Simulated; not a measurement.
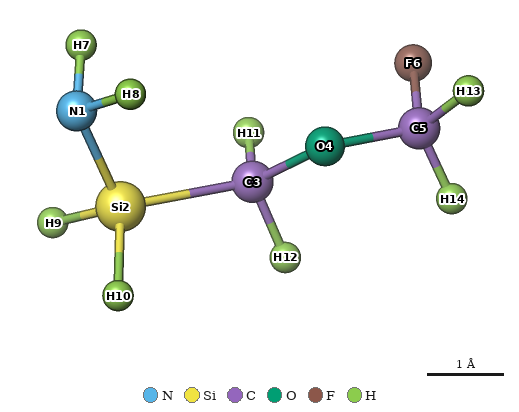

Starting structure of C2H8FNOSi. A ball-and-stick model, seen at a tilt.

The run was meant to prepare an end point of a later path (inversion) calculation, from a guessed geometry; whether the relaxed structure still is that end point isn't judged here.

Level of theory: RKS BLYP/def2-SVP.

Input
```yaml
crystal:
  periodic: [false, false, false]
  atoms:
    - { symbol: "N", position_ang: [-1.9143, -1.5865, 0.4312] }
    - { symbol: Si, position_ang: [-0.2792, -1.7582, 0.28] }
    - { symbol: C, position_ang: [0.5352, -0.1574, -0.2816] }
    - { symbol: O, position_ang: [0.2003, 1.0443, 0.3995] }
    - { symbol: C, position_ang: [0.8181, 2.1756, -0.0834] }
    - { symbol: F, position_ang: [0.5633, 2.3268, -1.3932] }
    - { symbol: H, position_ang: [-2.3095, -1.2402, -0.474] }
    - { symbol: H, position_ang: [-2.0888, -0.7434, 1.0459] }
    - { symbol: H, position_ang: [-0.0423, -2.8178, -0.6621] }
    - { symbol: H, position_ang: [0.2102, -2.1635, 1.6416] }
    - { symbol: H, position_ang: [0.3724, -0.044, -1.3208] }
    - { symbol: H, position_ang: [1.6671, -0.2643, -0.101] }
    - { symbol: H, position_ang: [0.3857, 3.0938, 0.4343] }
    - { symbol: H, position_ang: [1.869, 2.1056, 0.1124] }
basis:
  gaussian: { orbitals: def2-SVP }
hamiltonian:
  xc: blyp
relax:
  f_tol: 0.015
  max_steps: 40
output:
  orbitals: {}
```

Command:
```bash
dft run input.yaml --threads 2 --pin off --max-ram 3072MiB --backend cpu --events-out ev --progress --plain --runs-dir out
```

Q: What does the optimiser find from here?

A: The largest moves after the best rigid fit, 0.46 Å, are those of H7 and H13. Largest moves by element: H 0.46 Å, F 0.43 Å, C 0.15 Å, O 0.15 Å, N 0.15 Å, Si 0.13 Å. Some distances before and after: N1–Si2 1.651 → 1.748 Å, Si2–H9 1.438 → 1.502 Å, C5–F6 1.343 → 1.402 Å, C3–H11 1.058 → 1.114 Å. Among the angles between lasting bonds that change: Si2–N1–H8 107.4° → 117.8°, Si2–C3–O4 118.3° → 108.2°, H7–N1–H8 100.2° → 109.5°. The energy falls by 18.0 kcal/mol in 10 accepted moves (12 points after the start). Largest force component: 3.9 eV/Å at the start, 0.0099 eV/Å at the end. The line search rejected the trial steps at points 5, 10 of the run, counted from 0. The run took 35 s on 2 threads of AMD EPYC 7R13 Processor (Zen 3), on a shared host, peak memory 0.21 GiB.

The structure at the end:

```xyz
14

N    -2.0316   -1.5771    0.3364
Si   -0.2856   -1.6626    0.3715
C     0.6724   -0.1613   -0.3518
O     0.3428    1.0083    0.4379
C     0.8861    2.1944   -0.0222
F     0.2887    2.6135   -1.2192
H    -2.5056   -1.6426   -0.5700
H    -2.4869   -0.8589    0.9086
H     0.1301   -2.8533   -0.4447
H     0.1352   -1.8135    1.8021
H     0.3975    0.0057   -1.4180
H     1.7752   -0.3493   -0.3261
H     0.6874    2.9652    0.7526
H     1.9814    2.1022   -0.2283
```

The end point in the same view:

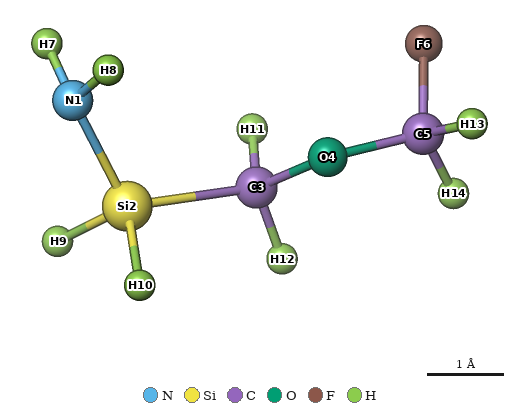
